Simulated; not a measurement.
CH₇BN₂Te: several calculations on one system

## 1. Relaxation

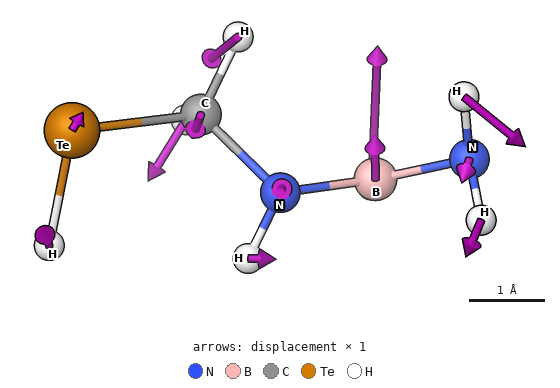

This is a relaxation of CH7BN2Te. The starting structure is drawn; purple arrows show the displacements, at their true length. The two geometries are superimposed by the best rigid fit.

A ball-and-stick model, seen face on.

The run was meant to prepare an end point of a later path (inversion) calculation, from a guessed geometry; whether the relaxed structure still is that end point isn't judged here.

The calculation used an electronic-structure code, RKS r2SCANh-D4/def2-SVP. Settings: no spin polarisation; force threshold 0.015 eV/Å; at most 40 steps.

Question: What happened in the run?

Answer: The atom that moves furthest after the best rigid fit is an H atom (2.38 Å). By element the largest moves are H 2.38 Å, B 0.78 Å, C 0.62 Å, N 0.55 Å, Te 0.30 Å. Some distances before and after: C–Te 2.074 → 2.243 Å, C–N 1.535 → 1.410 Å, B–N 1.505 → 1.424 Å, H–N 1.090 → 1.010 Å. Among the angles between lasting bonds that change: B–N–H 107.2° → 124.6°, B–N–C 112.0° → 125.2°, H–N–H 102.7° → 113.5°. The energy falls by 2.612 eV in 29 accepted moves (34 points after the start). Largest force component: 3.8 eV/Å at the start, 0.0065 eV/Å at the end. The line search rejected the trial steps at points 17, 20, 23, 29, 33 of the run, counted from 0. The forces were under the threshold at step 30 (counted from 0), but the run went on from there. The run took 3.1 min on 2 threads of Arm Neoverse V2, on a shared host, peak memory 0.32 GiB.

## 2. Relaxation

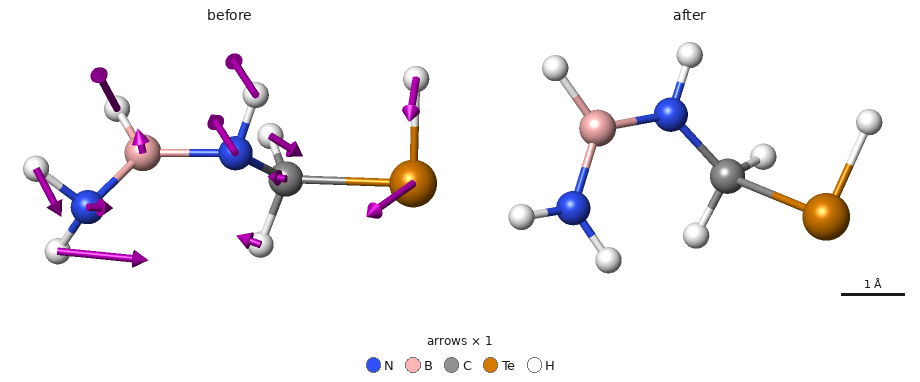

The structure of CH7BN2Te before (left) and after (right) a relaxation, at one scale. The purple arrows give the displacements, at their true length.

The picture is a ball-and-stick view, seen at a tilt.

The run was meant to prepare an end point of a later path (inversion) calculation, from a guessed geometry; whether the relaxed structure still is that end point isn't judged here.

Method: RKS r2SCANh-D4/def2-SVP.

Input
```yaml
crystal:
  periodic: [false, false, false]
  atoms:
    - { symbol: "N", position_ang: [-2.4112, 0.3429, 0.2129] }
    - { symbol: B, position_ang: [-1.2337, -0.3567, -0.2995] }
    - { symbol: "N", position_ang: [0.0971, 0.346, -0.3341] }
    - { symbol: C, position_ang: [1.1526, -0.3798, 0.5121] }
    - { symbol: Te, position_ang: [2.9635, 0.6302, 0.5148] }
    - { symbol: H, position_ang: [-2.79638, -0.118, 1.06657] }
    - { symbol: H, position_ang: [-3.21066, 0.20561, -0.51536] }
    - { symbol: H, position_ang: [-1.2941, -1.4519, -0.6845] }
    - { symbol: H, position_ang: [0.4765, 0.325, -1.2652] }
    - { symbol: H, position_ang: [1.2472, -1.4186, 0.1481] }
    - { symbol: H, position_ang: [0.7066, -0.441, 1.5879] }
    - { symbol: H, position_ang: [3.1561, 0.3837, -1.1578] }
basis:
  gaussian: { orbitals: def2-SVP }
hamiltonian:
  xc: r2scanh
  dispersion: d4
relax:
  f_tol: 0.015
  max_steps: 40
```

Launched with:
```bash
dft run input.yaml --threads 2 --pin off --max-ram 3072MiB --backend cpu --events-out ev --progress --plain --runs-dir out
```

What changed between the two?

After 25 accepted moves (29 points after the start) the energy has fallen by 2.692 eV. The largest force component goes from 3.8 to 0.0057 eV/Å. The line search rejected the trial steps at points 14, 20, 23, 27 of the run, counted from 0. The atom that moves furthest after the best rigid fit is H9 (1.52 Å). By element the largest moves are H 1.52 Å, Te 1.30 Å, N 1.21 Å, B 0.41 Å, C 0.34 Å. Some distances before and after: C4–Te5 2.074 → 2.252 Å, N3–C4 1.535 → 1.407 Å, N1–H7 1.090 → 1.008 Å, B2–N3 1.505 → 1.428 Å. Bond angles that change, for instance: B2–N3–C4 112.0° → 126.4°, B2–N1–H7 107.2° → 121.6°, B2–N1–H6 111.9° → 124.5°. Cost: 2.7 min on 2 threads of Arm Neoverse V2 (shared host), peak memory 0.32 GiB.

## 3. Path

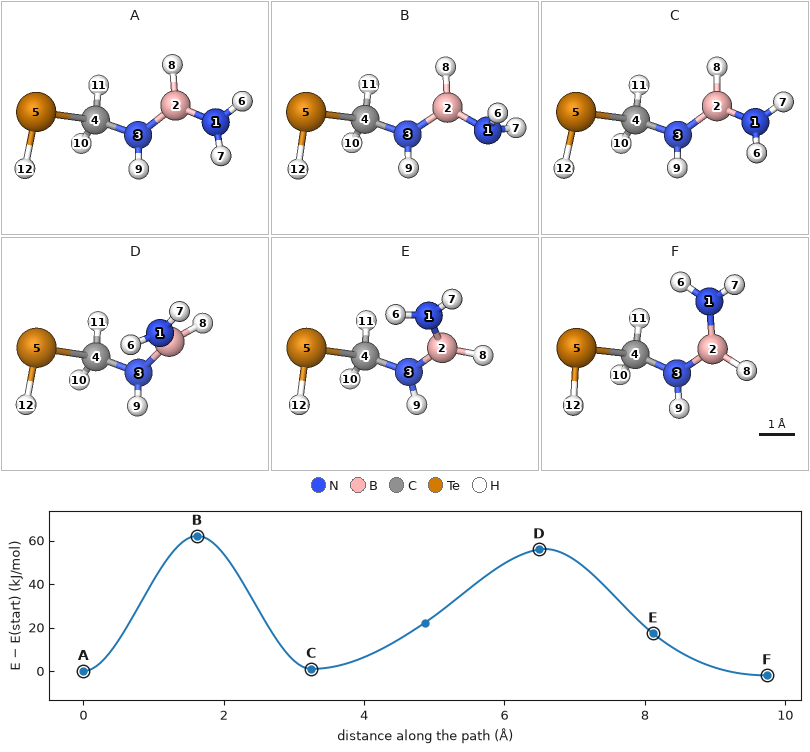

A search for the minimum-energy path of CH₇BN₂Te by the nudged elastic band. Images are numbered from 0 (start) to 6 (end). Frames A to F are images 0, 1, 2, 4, 5, 6. Style: ball-and-stick. Shown at a tilt.

Theory: RKS r2SCANh-D4/def2-SVP. Run with 5 movable images; climbing image; force threshold 0.05 eV/Å; iteration limit 46; starting path by image-dependent pair potential.

### Read off the barrier and say what moves.

Forward barrier 62.1 kJ/mol, backward barrier 64.1 kJ/mol, with image 1 at the top; the reaction energy is −1.9 kJ/mol. The profile has 2 maxima (images 1, 4) with a dip at image 2 (+1.0 kJ/mol), so the process runs in steps. The path has more than one stage, and so few images may leave a stage unresolved. No bond forms or breaks between the ends. Among the angles between lasting bonds that change up to the highest image: B2–N1–H7 124.6° → 110.3°, B2–N1–H6 121.9° → 110.3°. The band converged in 22 iterations. The largest component of the band force went from 1.4 to 0.048 eV/Å. The climbing image converged on the top of the path. Its vibrational analysis gives one imaginary mode (397i cm⁻¹), as a transition state must have.
